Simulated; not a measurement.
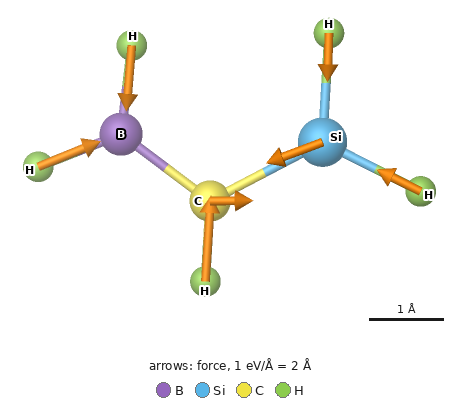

Starting geometry of CH$_{5}$BSi with the computed forces as orange arrows. Style: ball-and-stick. Shown face on.

The calculation used an electronic-structure code, RKS PBE0-D4/def2-TZVP. Set-up: force threshold 0.005 eV/Å; at most 200 steps.

Is this structure relaxed? If not, where do the atoms go?

Answer. It isn't relaxed: the largest force vector, on an H atom, is 0.59 eV/Å. The final displacements follow the starting forces only in part (cosine between the two patterns 0.72). The largest moves after the best rigid fit, 0.040 Å, are those of H atoms. Largest moves by element: H 0.040 Å, Si 0.024 Å, B 0.020 Å, C 0.005 Å. Some distances before and after: C–Si 1.739 → 1.714 Å, B–H 1.223 → 1.203 Å, H–Si 1.495 → 1.477 Å, C–H 1.104 → 1.086 Å. The energy falls by 0.80 kcal/mol in 7 geometry steps. Largest force component: 0.45 eV/Å at the start, 0.0038 eV/Å at the end.

The PBE0-D4/def2-TZVP run behind this (8 atoms in its input) needed 18 s on 2 threads of Arm Neoverse V1. The command was `dft run in.yaml --threads 2 --pin off --events-out ev --progress --plain --max-ram 4352MiB`. The host was shared, so the time is rough. The program was a development build.
